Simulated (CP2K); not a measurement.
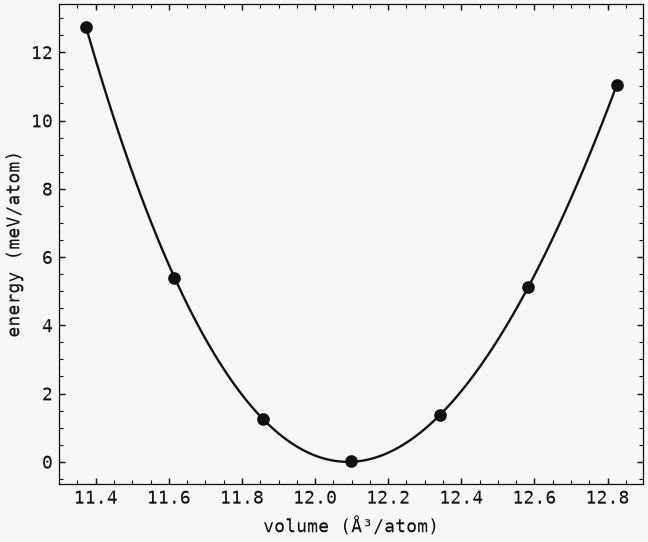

Plotted: energy against volume.

Method: DFT in Gaussian orbitals with a plane-wave density, no spin polarisation; energies at scaled volumes of the given cell, shape and fractions fixed, counted from the fit's minimum, third-order Birch-Murnaghan fit (CP2K 2026.2). Level: PBE.

Q: For which of these solids was it computed?
A. Hf₂Pd₂Se₂Br₂O₃, P6mm (No. 183)
B. SiF, R-3m (No. 166)
C. GaF, Pm-3m (No. 221)

A: B, SiF: energy from 0.02 meV/atom to 12.75 meV/atom, V0 12.09 Å³/atom, B0 87.1 GPa. The others give: Hf₂Pd₂Se₂Br₂O₃, energy from 0.20 meV/atom to 26.89 meV/atom, V0 21.95 Å³/atom, B0 78.3 GPa; GaF, energy from 0.04 meV/atom to 10.17 meV/atom, V0 15.94 Å³/atom, B0 44.2 GPa.

For Hf₂Pd₂Se₂Br₂O₃, limits of the calculation: shape and atomic fractions are frozen while scaling, which makes layered, chain and framework solids too stiff.

For SiF, limits of the calculation: shape and atomic fractions are frozen while scaling, which makes layered, chain and framework solids too stiff.

Cost: 3 timed runs behind this (PBE equation of state; inputs of 2 to 11 atoms) took 5.3 to 16 min of wall time each, on 1 to 6 threads of Arm Neoverse V1 or Arm Neoverse V2. The hosts were shared with other jobs, which can slow a run.
